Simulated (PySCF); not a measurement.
**What a change does: NMR shielding calculation on C2H10F4GeN2Si2**

System: C2H10F4GeN2Si2, SMILES C[Si](C)(F)[NH][GeH2][NH][Si](F)(F)F.
Method of run 1: GIAO PBE0/6-31G* NMR shielding, non-relativistic, gas phase (PySCF 2.14.0).

The geometry comes from this level: GFN2-xTB. Text and figures count atoms from 1; the logs count them from 0 in places.

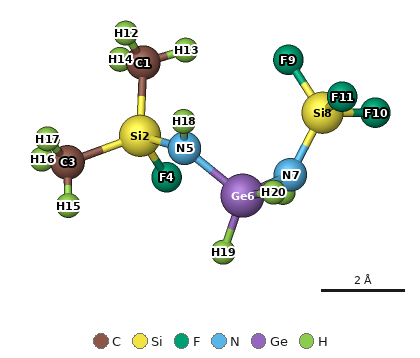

**Figure 1.** The input geometry (ball-and-stick view, seen at a tilt; atoms are numbered from 1 in the order of the input). Sticks mark near contacts. Bond lengths as drawn: C–H 1.08 to 1.09 Å, C–Si 1.89 Å, F–Si 1.58 to 1.63 Å, Ge–H 1.50 Å, Ge–N 1.81 to 1.84 Å, H–N 1.01 Å and N–Si 1.69 to 1.73 Å.

**Input file, run 1**
```
{"job": {"xc": "PBE0", "basis": "6-31G*", "kind": "nmr", "pop": false}, "charge": 0, "multiplicity": 1}
C     -1.818600     1.438766     0.115757
Si    -1.310432    -0.368020    -0.125022
C     -2.722689    -1.619788     0.046595
F     -0.734575    -0.532790    -1.643461
N      0.087966    -0.843190     0.781013
Ge     1.653731    -1.313690     0.003773
N      2.298782     0.053785    -1.045698
Si     2.668809     1.582270    -0.434513
F      1.477115     2.595318    -0.149474
F      3.642099     2.393752    -1.385751
F      3.370778     1.441437     0.976741
H     -2.221537     1.608675     1.108871
H     -0.975353     2.108722    -0.019029
H     -2.584721     1.720577    -0.599689
H     -2.385361    -2.625264    -0.186147
H     -3.535892    -1.377022    -0.629435
H     -3.126086    -1.630825     1.053396
H      0.096073    -0.627868     1.763115
H      1.444564    -2.450101    -0.946668
H      2.643457    -1.554488     1.099472
H      2.022952     0.016687    -2.014175
```

The first line tells a small driver script what to run in PySCF; the rest is the geometry in Å.

Command:
```bash
OMP_NUM_THREADS=1 python <driver script> task.json out
```

Hardware: 1 CPU thread, shared host.

**Output (run 1)**
```
coarse grid: 86760 points
cycle   1  E = -3245.7695305555  dE =  5.496e-01  |g| = 1.208e+00  |ddm| = 4.286e+00
cycle   2  E = -3245.6135283555  dE =  1.560e-01  |g| = 1.568e+00  |ddm| = 1.935e+00
cycle   3  E = -3246.0203640472  dE = -4.068e-01  |g| = 9.726e-02  |ddm| = 1.117e+00
cycle   4  E = -3246.0220911941  dE = -1.727e-03  |g| = 3.659e-02  |ddm| = 1.006e-01
cycle   5  E = -3246.0223573301  dE = -2.661e-04  |g| = 1.075e-02  |ddm| = 3.378e-02
cycle   6  E = -3246.0223816623  dE = -2.433e-05  |g| = 2.634e-03  |ddm| = 9.833e-03
cycle   7  E = -3246.0223831538  dE = -1.491e-06  |g| = 7.441e-04  |ddm| = 2.559e-03
final grid: 181432 points
cycle   8  E = -3246.0223802169  dE =  3.062e-08  |g| = 1.065e-03  |ddm| = 1.799e-03
cycle   9  E = -3246.0223799354  dE =  2.815e-07  |g| = 1.634e-03  |ddm| = 1.962e-03
cycle  10  E = -3246.0223804192  dE = -4.838e-07  |g| = 9.218e-05  |ddm| = 1.197e-03
cycle  11  E = -3246.0223804211  dE = -1.815e-09  |g| = 1.349e-05  |ddm| = 7.934e-05
cycle  12  E = -3246.0223804211  dE = -3.274e-11  |g| = 3.943e-06  |ddm| = 1.509e-05
converged SCF energy = -3246.0223804211

GIAO shielding tensors (ppm)
atom      isotropic    diamagn.    paramagn.     s11        s22        s33       span
  0 C      193.631     255.723     -62.093    186.552    189.309    205.031     18.479
  1 Si     391.358     882.413    -491.054    356.735    399.427    417.913     61.179
  2 C      192.461     252.258     -59.797    186.215    186.818    204.350     18.135
  3 F      353.491     473.559    -120.068    327.005    363.337    370.130     43.125
  4 N      225.439     323.677     -98.238    188.120    238.313    249.885     61.764
  5 Ge    1562.302    2762.150   -1199.848   1462.256   1594.725   1629.927    167.671
  6 N      231.549     323.726     -92.177    203.625    237.828    253.192     49.567
  7 Si     476.005     878.299    -402.295    456.436    461.144    510.434     53.998
  8 F      336.519     471.771    -135.252    289.469    302.437    417.652    128.183
  9 F      337.496     464.726    -127.230    293.858    299.709    418.920    125.063
 10 F      350.501     466.540    -116.038    303.561    321.247    426.696    123.135
 11 H       32.509      32.039       0.470     28.975     29.755     38.796      9.821
 12 H       31.688      33.949      -2.260     25.236     30.745     39.085     13.849
 13 H       32.237      31.134       1.103     28.043     29.406     39.261     11.217
 14 H       32.066      30.674       1.392     27.230     30.760     38.207     10.977
 15 H       32.251      29.697       2.554     27.855     29.725     39.173     11.318
 16 H       32.459      30.383       2.076     28.472     30.220     38.686     10.213
 17 H       32.193      34.419      -2.226     24.708     29.466     42.405     17.697
 18 H       26.986      30.821      -3.835     20.045     22.082     38.830     18.785
 19 H       27.136      30.388      -3.252     19.924     22.276     39.209     19.285
 20 H       31.334      32.162      -0.828     24.062     28.712     41.228     17.166
```

For run 2 the input was changed thus:
```diff
-"xc": "PBE0"
+"xc": "HF"
```

Predict how the results change.

The total energies belong to different methods, so their difference says nothing on which is more stable or more accurate. The HOMO goes from −7.24 to −10.71 eV. The LUMO goes from 0.82 to 3.84 eV. The dipole moment goes from 3.31 to 3.49 D. Of all shieldings, the largest change is that of Ge6, by +123.8 ppm. The method changes from PBE0 to HF. The SCF takes 10 iterations against 12.

**Output (run 2)**
```
final grid: 181432 points
cycle   1  E = -3241.3153531310  dE =  6.116e-01  |g| = 9.423e-01  |ddm| = 4.101e+00
cycle   2  E = -3241.4662546531  dE = -1.509e-01  |g| = 5.021e-01  |ddm| = 1.012e+00
cycle   3  E = -3241.5061015295  dE = -3.985e-02  |g| = 7.309e-02  |ddm| = 3.250e-01
cycle   4  E = -3241.5078583203  dE = -1.757e-03  |g| = 1.269e-02  |ddm| = 1.073e-01
cycle   5  E = -3241.5079153575  dE = -5.704e-05  |g| = 4.564e-03  |ddm| = 2.130e-02
cycle   6  E = -3241.5079214331  dE = -6.076e-06  |g| = 1.157e-03  |ddm| = 5.378e-03
cycle   7  E = -3241.5079221397  dE = -7.066e-07  |g| = 2.844e-04  |ddm| = 2.442e-03
cycle   8  E = -3241.5079221813  dE = -4.161e-08  |g| = 1.060e-04  |ddm| = 5.633e-04
cycle   9  E = -3241.5079221856  dE = -4.276e-09  |g| = 3.133e-05  |ddm| = 1.716e-04
cycle  10  E = -3241.5079221860  dE = -3.811e-10  |g| = 7.086e-06  |ddm| = 5.348e-05
converged SCF energy = -3241.5079221860

GIAO shielding tensors (ppm)
atom      isotropic    diamagn.    paramagn.     s11        s22        s33       span
  0 C      200.530     255.267     -54.737    195.305    197.377    208.908     13.603
  1 Si     434.714     878.314    -443.600    408.001    426.978    469.163     61.162
  2 C      198.580     251.858     -53.277    193.308    194.505    207.928     14.620
  3 F      383.424     476.540     -93.116    360.007    387.865    402.400     42.393
  4 N      247.973     328.802     -80.830    217.002    261.695    265.220     48.217
  5 Ge    1686.126    2758.203   -1072.077   1614.853   1706.891   1736.634    121.781
  6 N      252.736     327.495     -74.759    231.578    257.153    269.476     37.898
  7 Si     522.826     873.396    -350.570    495.802    502.732    569.944     74.141
  8 F      369.523     473.361    -103.838    331.097    339.138    438.334    107.236
  9 F      369.236     467.100     -97.864    332.206    336.854    438.648    106.443
 10 F      379.462     468.981     -89.519    339.639    354.324    444.423    104.784
 11 H       33.077      32.330       0.747     29.335     30.181     39.716     10.380
 12 H       32.133      34.096      -1.962     25.434     31.062     39.905     14.471
 13 H       32.815      31.417       1.397     28.459     29.825     40.160     11.701
 14 H       32.541      31.030       1.511     27.487     31.232     38.905     11.418
 15 H       32.821      30.048       2.773     28.252     30.210     39.999     11.746
 16 H       32.988      30.742       2.246     28.790     30.673     39.500     10.711
 17 H       33.091      34.950      -1.859     24.921     29.747     44.605     19.684
 18 H       27.954      30.857      -2.903     21.004     22.947     39.910     18.906
 19 H       28.033      30.376      -2.343     20.813     23.098     40.188     19.376
 20 H       31.970      32.248      -0.278     23.922     28.779     43.209     19.287
```

**The two runs side by side**

```csv
quantity,run 1,run 2
outcome,converged,converged
total energy (hartree),−3246.022380,−3241.507922
HOMO (eV),−7.24,−10.71
LUMO (eV),0.82,3.84
dipole moment (D),3.31,3.49
shielding of Si2 (ppm),391.4,434.7
shielding of F4 (ppm),353.5,383.4
shielding of Ge6 (ppm),1562.3,1686.1
shielding of Si8 (ppm),476.0,522.8
shielding of F9 (ppm),336.5,369.5
shielding of F10 (ppm),337.5,369.2
shielding of F11 (ppm),350.5,379.5
SCF iterations,12,10
basis functions,200,200
wall time (shared host),51 s,32 s
```

For both runs: Spin–orbit coupling is left out, which matters for the heavy atoms.

Hardware used for the timed runs behind this: one thread of Arm Neoverse V1. The machines were shared with other jobs.
